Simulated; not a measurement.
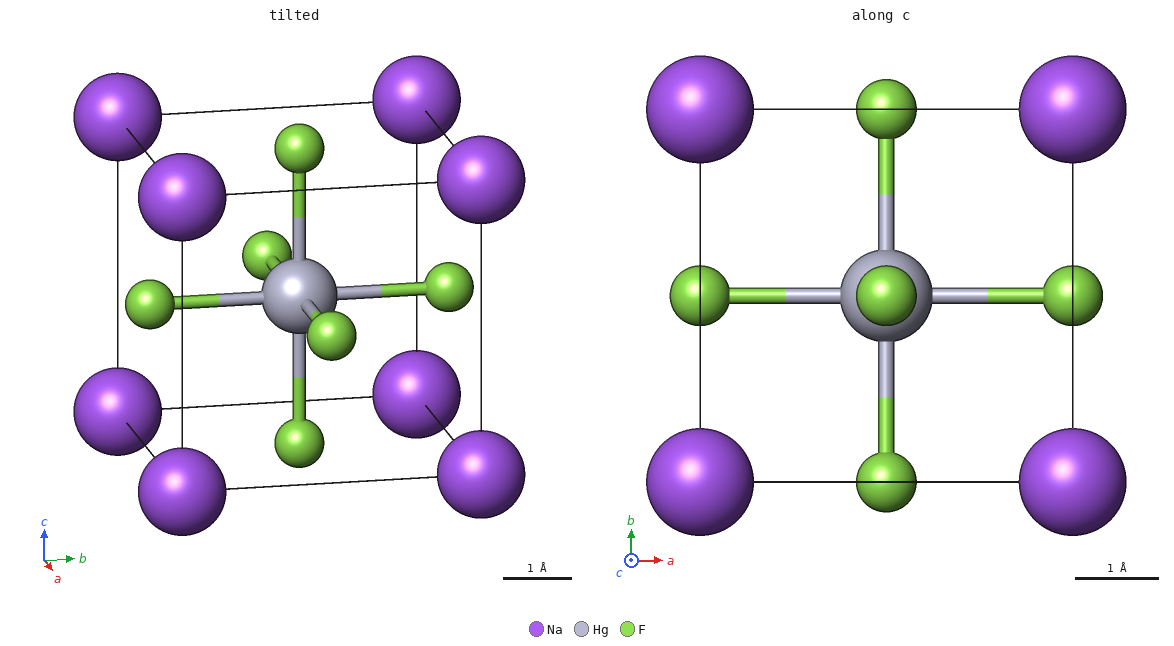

Ball-and-stick drawing of the structure, looking slightly off an axis and along the c axis. The conventional unit cell is drawn as a box.

NaHgF$_{3}$, cubic perovskite, space group Pm-3m (No. 221), a = 4.499 Å, b = 4.499 Å, c = 4.499 Å, α = 90.00°, β = 90.00°, γ = 90.00°. Its origin is a structure type filled with these elements by a generator (whether the compound takes this form wasn't checked). Earlier steps of the study may have refined or changed the cell and positions. The program was used for an electronic-structure calculation on it.

This one geometry was computed with an electronic-structure code (DFT, plane waves, PAW) at three levels of theory: r2SCAN, PBE and HSE06. It was relaxed beforehand with r2SCAN.

Which level gives the highest pressure at this volume, and what does that say about its equilibrium volume?

Answer. Highest: PBE (2.3 GPa), which points to the largest equilibrium volume. Lowest, with the smallest volume: r2SCAN (0.0 GPa) and HSE06 (0.5 GPa). Levels within 0.5 GPa of each other can't be told apart.

How does the band gap change with the level of theory?

Answer. PBE: a gap of 0.33 eV, indirect; r2SCAN: a gap of 0.88 eV, indirect; HSE06: a gap of 2.04 eV, indirect.

Collect the results in a table.

Answer.
| level | cutoff (eV) | k-mesh of the run's cell | gap (eV) | pressure (GPa) |
| --- | --- | --- | --- | --- |
| r2SCAN | 500 | 6×6×6 | 0.88 | 0.0 |
| PBE | 420 | 6×6×6 | 0.33 | 2.3 |
| HSE06 | 420 | 4×4×4 | 2.04 | 0.5 |

Gaps are taken on the k-mesh, the band path or extra points of each run.

Wall-clock times with 5 atoms in the input: PBE single point, 1.9 s; r2SCAN single point, 4.2 s; HSE06 single point, 50 s. They ran on 4 threads of AMD EPYC (Zen 3). Launch command: `dft run input.yaml --threads 4 --pin off --max-ram 4608MiB --backend cpu --events-out ev --progress --plain --runs-dir out`. The times give a sense of scale, and aren't a controlled comparison. The hosts were shared, and the program was a development build.
